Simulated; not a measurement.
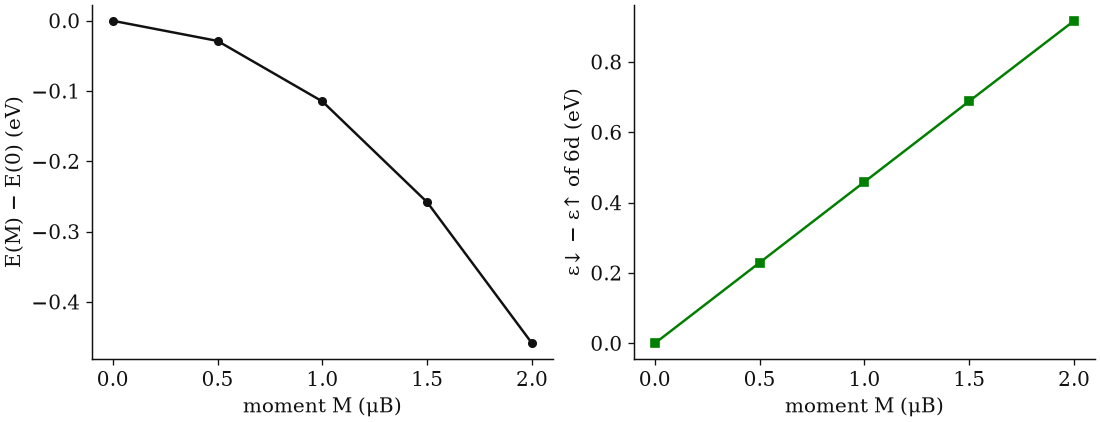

For Th in [Rn] 6d2 7s2, the spin moment of the 6d shell is fixed at a series of values. Level of theory: scalar-relativistic Kohn-Sham, PBE, spin-polarised, spherical densities, finite nucleus. Computed with the in-house radial solver. The plot shows the energy and the exchange splitting.

What is the spin-polarisation energy, and which exchange integral follows?

Answer. The energy falls with the moment, to −0.459 eV at M = 2 μB, the largest moment run, in line with Hund's first rule (at fractional spins the functional's fractional-spin error adds to the fall). A fit E = −I M²/4 gives an exchange integral I of about 0.46 eV, and the exchange splitting grows nearly in proportion to M, to 0.917 eV (0.46 eV per μB).

Run times: 5 timed runs behind this needed 0.31 to 0.32 s of wall time each (median 0.32 s), on one thread (processor not recorded).
